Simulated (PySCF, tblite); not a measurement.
# C4H7BFN: geometry, infrared bands and NMR shifts

Aim: predict the infrared bands and NMR shifts of C4H7BFN (`[BH3-][N+]#C/C=C\CF`).

Programs: tblite 0.8.0 and PySCF 2.14.0, with density-fitted response routines of our own. Each step states its level of theory. These are calculated values for one molecule in the gas phase, unless marked as measured. Atoms count from 0, in the outputs and in this text.

## 1. The molecule as given

14 atoms, charge 0, multiplicity 1; geometry from: force field or distance geometry start.

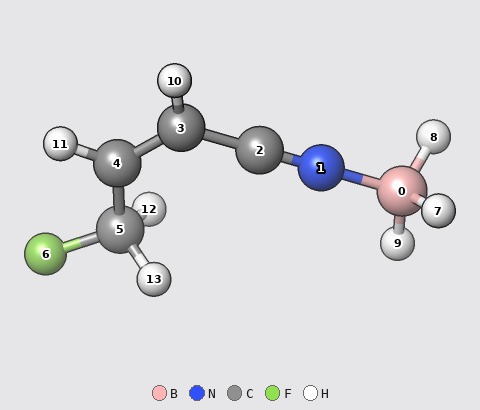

As it starts; boron pink, nitrogen blue, carbon grey, fluorine green, hydrogen white, atoms numbered.

## 2. Optimising the geometry with GFN2-xTB

The job: settings as JSON, then the geometry in Å.

```
{"job": {"kind": "relax", "xc": "GFN2-xTB", "basis": "xTB"}, "charge": 0, "multiplicity": 1}
B      2.905800     0.199000    -0.039600
N      1.472900     0.315900     0.375200
C      0.380700     0.392000     0.716600
C     -1.008000     0.506900     1.111200
C     -2.014300     0.034200     0.379200
C     -1.809600    -0.633400    -0.957700
F     -3.023900    -0.999700    -1.493900
H      3.510700    -0.426400     0.771300
H      3.375500     1.288200    -0.125600
H      2.950500    -0.343700    -1.092200
H     -1.231400     0.970000     2.066400
H     -3.029300     0.145400     0.742600
H     -1.306600     0.067600    -1.646100
H     -1.173700    -1.541300    -0.829600
```

Started as:

```console
> OMP_NUM_THREADS=1 python probes_run.py task.json out
```

The driver reads the jobs from task.json and runs them one after another.

**Question.** This job is followed by: GFN2-xTB harmonic vibrations, gas phase; GIAO PBE0/pcSseg-1 NMR shielding, non-relativistic, gas phase. What will the session give for the following? strongest single infrared mode (GFN2-xTB); zero-point energy (GFN2-xTB); 13C shifts against TMS (PBE0/pcSseg-1); 1H shifts against TMS (PBE0/pcSseg-1, means over atoms taken as alike); 11B shifts against BF3·OEt2 (PBE0/pcSseg-1); 15N shifts against NH3 (PBE0/pcSseg-1); 19F shifts against CFCl3 (PBE0/pcSseg-1); surface potential, least and greatest.

As calculated:

| quantity | value |
| --- | --- |
| strongest single infrared mode (GFN2-xTB) | 2320 cm⁻¹, 362 km/mol |
| zero-point energy (GFN2-xTB) | 62.3 kcal/mol |
| 13C shifts against TMS (PBE0/pcSseg-1) | 172.4, 109.3, 99.9, 86.3 ppm |
| 1H shifts against TMS (PBE0/pcSseg-1, means over atoms taken as alike) | 7.57, 5.83, 5.61, 2.14 ppm |
| 11B shifts against BF3·OEt2 (PBE0/pcSseg-1) | -43.0 ppm |
| 15N shifts against NH3 (PBE0/pcSseg-1) | 266.8 ppm |
| 19F shifts against CFCl3 (PBE0/pcSseg-1) | -257.8 ppm |
| surface potential, least and greatest | -1.38 V and 1.85 V |

What this shows: The optimisation took 21 steps and gained 0.161 eV; among the close pairs (by a distance rule), C2–C3 changed most, from 1.448 to 1.394 Å. The lowest mode is slightly imaginary (10i cm⁻¹), a soft motion within the noise of the Hessian, so the minimum is not strictly shown. The strongest single mode, at 2320 cm⁻¹, moves mainly C2 and N1. Unscaled tight-binding wavenumbers are off by several per cent, some by more. Its intensities can rank the bands wrongly. At PBE0/pcSseg-1: Shielding is most anisotropic at N1 (span 353 ppm, paramagnetic term -329 ppm). At PBE0/pcSseg-1, counted by nearest atom on the grid, the HOMO lies on H7, H8 about 27 % each; B0 13 %, the LUMO on C4 32 %; N1 16 %.

Wall time with 14 atoms in the input: PBE0/pcSseg-1 NMR shielding in PySCF, 44 s, on one thread of Arm Neoverse N1. The hosts were shared with other jobs.
